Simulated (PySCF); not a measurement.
# Run report: Na$_{2}$, geometry relaxation

- system: Na$_{2}$ (25681-79-2), SMILES [Na][Na]
- method: HF/6-31G*, RHF (PySCF 2.14.0)

The geometry comes from this level: GFN2-xTB symmetrised. Figures and captions count atoms from 1; the log counts them from 0 in places.

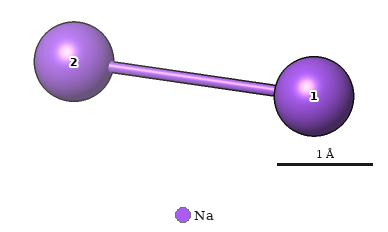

Fig. 1: The structure as given in the input (ball-and-stick view, seen at a tilt; atoms are numbered from 1 in the order of the input). Sticks mark near contacts. Bond lengths as drawn: Na–Na 2.74 Å.

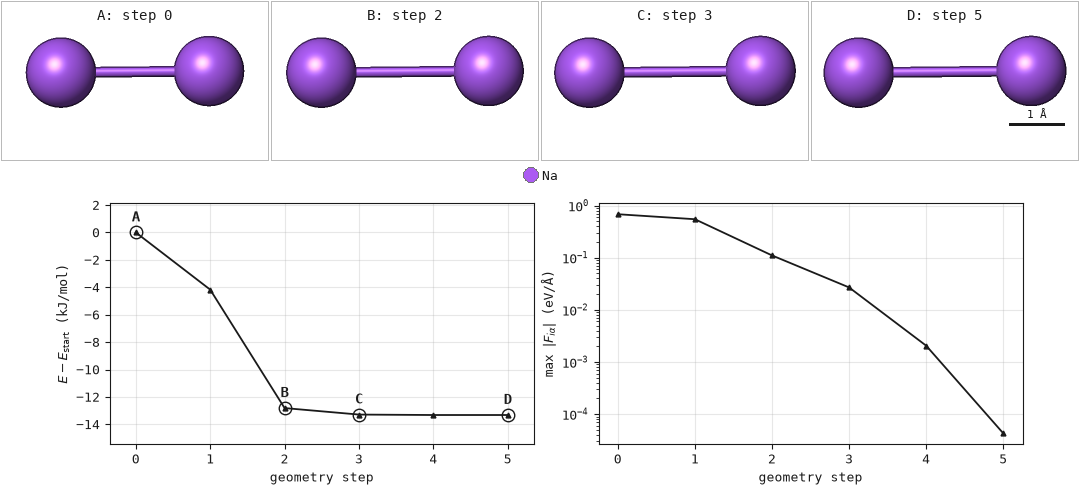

Fig. 2: Frames of the relaxation (ball-and-stick view, seen at a tilt) above the curves, on which the letters mark them (steps are counted from 0).

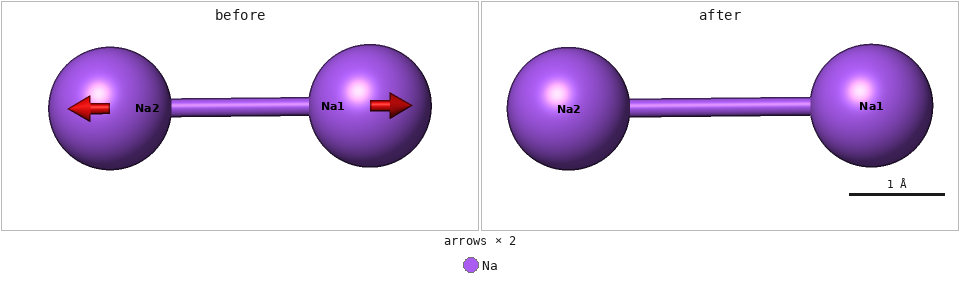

Fig. 3: Before (left) and after (right) the relaxation, at one scale (ball-and-stick view, seen at a tilt). The red arrows give the displacements, magnified 2 times. The largest moves after the best rigid fit, 0.23 Å, are those of Na1 and Na2. Among the contacts that change: Na1–Na2 2.737 → 3.189 Å. The energy falls by 13.3 kJ/mol in 5 geometry steps. The largest force component goes from 0.68 to under 0.0001 eV/Å. (Atoms are counted from 1 in the order of the input.)

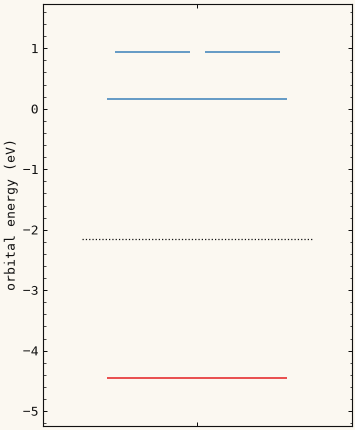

Fig. 4: Orbital energies near the frontier; the dotted line parts filled from empty levels, and levels within 0.02 eV of each other stand side by side. Highest filled −4.45 eV, lowest empty 0.16 eV, 4.61 eV apart.

The input and output of the run follow.

**Input file (input.py)**
```python
from pyscf import gto, symm
from pyscf.hessian import thermo
from pyscf.geomopt.geometric_solver import kernel as optimise

mol = gto.Mole()
mol.atom = '''
Na     0.000000     0.000000    -2.585920
Na     0.000000     0.000000     2.585920
'''
mol.verbose = 3
mol.charge = 0
mol.basis = '6-31g*'
mol.unit = 'bohr'
mol.max_memory = 1860
mol.build()

myscf = mol.RHF()
myscf.conv_tol = 1e-10
converged, mol_eq = optimise(myscf, maxsteps=80)
print('converged:', converged)
print(mol_eq.tostring())

myscf.reset(mol_eq)
mol = mol_eq
myscf.kernel()
etot = myscf.e_tot
print(f'total energy: {etot:.8f} hartree')
hess = myscf.Hessian().kernel()
modes = thermo.harmonic_analysis(mol, hess)
thermo.dump_normal_mode(mol, modes)
symm.geom.TOLERANCE = 1e-3  # for the symmetry number
th = thermo.thermo(myscf, modes['freq_au'], 298.15, 101325)
thermo.dump_thermo(mol, th)
```

Launch command:
```bash
OMP_NUM_THREADS=1 python input.py
```

**The program's output**
```
#|     Arguments passed to driver run_optimizer():      |#
customengine              <pyscf.geomopt.geometric_solver.PySCFEngine object>
maxiter                   80
----------------------------------------------------------
Custom engine selected.
Bonds will be generated from interatomic distances less than 1.20 times sum of covalent radii
Creating artificial bond to isolated atom: 1-2
Creating artificial bond to isolated atom: 2-1
6 internal coordinates being used (instead of 6 Cartesians)
Internal coordinate system (atoms numbered from 1):
Distance 1-2
Translation-X 1-2
Translation-Y 1-2
Translation-Z 1-2
Rotation-A 1-2
Rotation-B 1-2
Rotation-C 1-2
<class 'geometric.internal.Distance'> : 1
<class 'geometric.internal.TranslationX'> : 1
<class 'geometric.internal.TranslationY'> : 1
<class 'geometric.internal.TranslationZ'> : 1
<class 'geometric.internal.RotationA'> : 1
<class 'geometric.internal.RotationB'> : 1
<class 'geometric.internal.RotationC'> : 1
> ===== Optimization Info: ====
> Job type: Energy minimization
> Maximum number of optimization cycles: 80
> Initial / maximum trust radius (Angstrom): 0.100 / 0.300
> Convergence Criteria:
> Will converge when all 5 criteria are reached:
>  |Delta-E| < 1.00e-06
>  RMS-Grad  < 3.00e-04
>  Max-Grad  < 4.50e-04
>  RMS-Disp  < 1.20e-03
>  Max-Disp  < 1.80e-03
> === End Optimization Info ===

Geometry optimization cycle 1
Cartesian coordinates (Angstrom)
 Atom        New coordinates             dX        dY        dZ
  Na   0.000000   0.000000  -1.368410    0.000000  0.000000  0.000000
  Na   0.000000   0.000000   1.368410    0.000000  0.000000  0.000000
converged SCF energy = -323.67660822649
--------------- RHF_Scanner gradients ---------------
         x                y                z
0 Na     0.0000000000     0.0000000000     0.0132878880
1 Na    -0.0000000000    -0.0000000000    -0.0132878880
----------------------------------------------
cycle 1: E = -323.676608226  dE = -323.677  norm(grad) = 0.0187919
Step    0 : Gradient = 1.329e-02/1.329e-02 (rms/max) Energy = -323.6766082265
RuntimeWarning: divide by zero encountered in scalar divide
Hessian Eigenvalues: 5.00000e-02 5.00000e-02 5.00000e-02 ... 5.00000e-02 5.00000e-02 1.00000e-01

Geometry optimization cycle 2
Cartesian coordinates (Angstrom)
 Atom        New coordinates             dX        dY        dZ
  Na  -0.000000  -0.000000  -1.403568   -0.000000 -0.000000 -0.035158
  Na   0.000000   0.000000   1.403568    0.000000  0.000000  0.035158
converged SCF energy = -323.678196784679
--------------- RHF_Scanner gradients ---------------
         x                y                z
0 Na    -0.0000000000    -0.0000000000     0.0106559455
1 Na     0.0000000000     0.0000000000    -0.0106559455
----------------------------------------------
cycle 2: E = -323.678196785  dE = -0.00158856  norm(grad) = 0.0150698
Step    1 : Displace = 3.516e-02/3.516e-02 (rms/max) Trust = 1.000e-01 (=) Grad = 1.066e-02/1.066e-02 (rms/max) E (change) = -323.6781967847 (-1.589e-03) Quality = 1.799
Hessian Eigenvalues: 1.98071e-02 5.00000e-02 5.00000e-02 ... 5.00000e-02 5.00000e-02 5.00000e-02

Geometry optimization cycle 3
Cartesian coordinates (Angstrom)
 Atom        New coordinates             dX        dY        dZ
  Na   0.000000  -0.000000  -1.545913    0.000000 -0.000000 -0.142345
  Na  -0.000000   0.000000   1.545913   -0.000000  0.000000  0.142345
converged SCF energy = -323.681488157414
--------------- RHF_Scanner gradients ---------------
         x                y                z
0 Na    -0.0000000000     0.0000000000     0.0021554525
1 Na     0.0000000000    -0.0000000000    -0.0021554525
----------------------------------------------
cycle 3: E = -323.681488157  dE = -0.00329137  norm(grad) = 0.00304827
Step    2 : Displace = 1.423e-01/1.423e-01 (rms/max) Trust = 1.414e-01 (+) Grad = 2.155e-03/2.155e-03 (rms/max) E (change) = -323.6814881574 (-3.291e-03) Quality = 1.148
Hessian Eigenvalues: 1.58006e-02 5.00000e-02 5.00000e-02 ... 5.00000e-02 5.00000e-02 5.00000e-02

Geometry optimization cycle 4
Cartesian coordinates (Angstrom)
 Atom        New coordinates             dX        dY        dZ
  Na   0.000000  -0.000000  -1.582007    0.000000 -0.000000 -0.036094
  Na  -0.000000   0.000000   1.582007   -0.000000  0.000000  0.036094
converged SCF energy = -323.681668759797
--------------- RHF_Scanner gradients ---------------
         x                y                z
0 Na     0.0000000000     0.0000000000     0.0005245059
1 Na    -0.0000000000    -0.0000000000    -0.0005245059
----------------------------------------------
cycle 4: E = -323.68166876  dE = -0.000180602  norm(grad) = 0.000741763
Step    3 : Displace = 3.609e-02/3.609e-02 (rms/max) Trust = 2.000e-01 (+) Grad = 5.245e-04/5.245e-04 (rms/max) E (change) = -323.6816687598 (-1.806e-04) Quality = 1.228
Hessian Eigenvalues: 1.19557e-02 5.00000e-02 5.00000e-02 ... 5.00000e-02 5.00000e-02 5.00000e-02

Geometry optimization cycle 5
Cartesian coordinates (Angstrom)
 Atom        New coordinates             dX        dY        dZ
  Na   0.000000  -0.000000  -1.593615   -0.000000 -0.000000 -0.011608
  Na  -0.000000   0.000000   1.593615    0.000000  0.000000  0.011608
converged SCF energy = -323.681681075036
--------------- RHF_Scanner gradients ---------------
         x                y                z
0 Na    -0.0000000000     0.0000000000     0.0000400563
1 Na     0.0000000000    -0.0000000000    -0.0000400563
----------------------------------------------
cycle 5: E = -323.681681075  dE = -1.23152e-05  norm(grad) = 5.66481e-05
Step    4 : Displace = 1.161e-02/1.161e-02 (rms/max) Trust = 2.828e-01 (+) Grad = 4.006e-05/4.006e-05 (rms/max) E (change) = -323.6816810750 (-1.232e-05) Quality = 1.070
Hessian Eigenvalues: 1.10426e-02 5.00000e-02 5.00000e-02 ... 5.00000e-02 5.00000e-02 5.00000e-02

Geometry optimization cycle 6
Cartesian coordinates (Angstrom)
 Atom        New coordinates             dX        dY        dZ
  Na   0.000000  -0.000000  -1.594575    0.000000 -0.000000 -0.000960
  Na  -0.000000   0.000000   1.594575   -0.000000  0.000000  0.000960
converged SCF energy = -323.681681149177
--------------- RHF_Scanner gradients ---------------
         x                y                z
0 Na     0.0000000000    -0.0000000000     0.0000008401
1 Na    -0.0000000000     0.0000000000    -0.0000008401
----------------------------------------------
cycle 6: E = -323.681681149  dE = -7.41409e-08  norm(grad) = 1.18806e-06
Step    5 : Displace = 9.598e-04/9.598e-04 (rms/max) Trust = 3.000e-01 (+) Grad = 8.401e-07/8.401e-07 (rms/max) E (change) = -323.6816811492 (-7.414e-08) Quality = 1.021
Hessian Eigenvalues: 1.10426e-02 5.00000e-02 5.00000e-02 ... 5.00000e-02 5.00000e-02 5.00000e-02
Converged! =D

converged: True
Na          0.00000000       -0.00000000       -1.59457501
Na         -0.00000000        0.00000000        1.59457501
converged SCF energy = -323.681681149177
total energy: -323.68168115 hartree
Mode                                 0
Irrep
Freq [cm^-1]                      157.5234
Reduced mass [au]                  22.9898
Force const [Dyne/A]                0.3361
Char temp [K]                     226.6411
Normal mode                   x     y     z
       0  Na                 0.00 -0.00 -0.15
       1  Na                -0.00  0.00  0.15
temperature 298.1500 [K]
pressure 101325.00 [Pa]
Rotational constants [GHz] inf 4.32278 4.32278
Symmetry number 2
Zero-point energy (ZPE) 0.00036 [Eh]   942.199 [J/mol]
                           tot       elec      trans        rot        vib
Entropy [J/mol/K]       230.283      0.000    156.490     63.001     10.792
Cv [J/mol/K]             28.712      0.000     12.472      8.314      7.925
Cp [J/mol/K]             37.026      0.000     20.786      8.314      7.925
Internal energy [J/mol]                      3718.434   2478.956   2597.192
Internal energy [Eh]   -323.67833  -323.68168
Enthalpy [J/mol]                             6197.391   2478.956   2597.192
Enthalpy [Eh]          -323.67739
Gibbs free energy [J/mol]                  -40460.073 -16304.748   -620.402
Gibbs free energy [Eh] -323.70354
```

**Trajectory as extended XYZ (Å, eV, eV/Å), 6 frames, from step=0 to step=5**
```
2
Properties=species:S:1:pos:R:3:forces:R:3 step=0 energy=-8807.68921
Na    0.0000    0.0000   -1.3684    0.0000   0.0000  -0.6833
Na    0.0000    0.0000    1.3684    0.0000   0.0000   0.6833
2
Properties=species:S:1:pos:R:3:forces:R:3 step=1 energy=-8807.73243
Na    0.0000    0.0000   -1.4036    0.0000   0.0000  -0.5480
Na    0.0000    0.0000    1.4036    0.0000   0.0000   0.5480
2
Properties=species:S:1:pos:R:3:forces:R:3 step=2 energy=-8807.82199
Na    0.0000    0.0000   -1.5459    0.0000   0.0000  -0.1108
Na    0.0000    0.0000    1.5459    0.0000   0.0000   0.1108
2
Properties=species:S:1:pos:R:3:forces:R:3 step=3 energy=-8807.82691
Na    0.0000    0.0000   -1.5820    0.0000   0.0000  -0.0270
Na    0.0000    0.0000    1.5820    0.0000   0.0000   0.0270
2
Properties=species:S:1:pos:R:3:forces:R:3 step=4 energy=-8807.82724
Na    0.0000    0.0000   -1.5936    0.0000   0.0000  -0.0021
Na    0.0000    0.0000    1.5936    0.0000   0.0000   0.0021
2
Properties=species:S:1:pos:R:3:forces:R:3 step=5 energy=-8807.82725
Na    0.0000    0.0000   -1.5946    0.0000   0.0000   0.0000
Na    0.0000    0.0000    1.5946    0.0000   0.0000   0.0000
```

**Results in brief**

```tsv
quantity	value
outcome	converged
total energy	−323.681681 hartree
basis functions	36
HOMO	−4.45 eV
LUMO	0.16 eV
zero-point energy	0.000359 hartree
dipole moment	0.00 D
wavenumbers, lowest and highest	158 cm⁻¹
hardware	1 thread of Intel Xeon (Granite Rapids), 64 GiB of memory available, shared host
wall time	11 s
peak memory	0.13 GiB
```
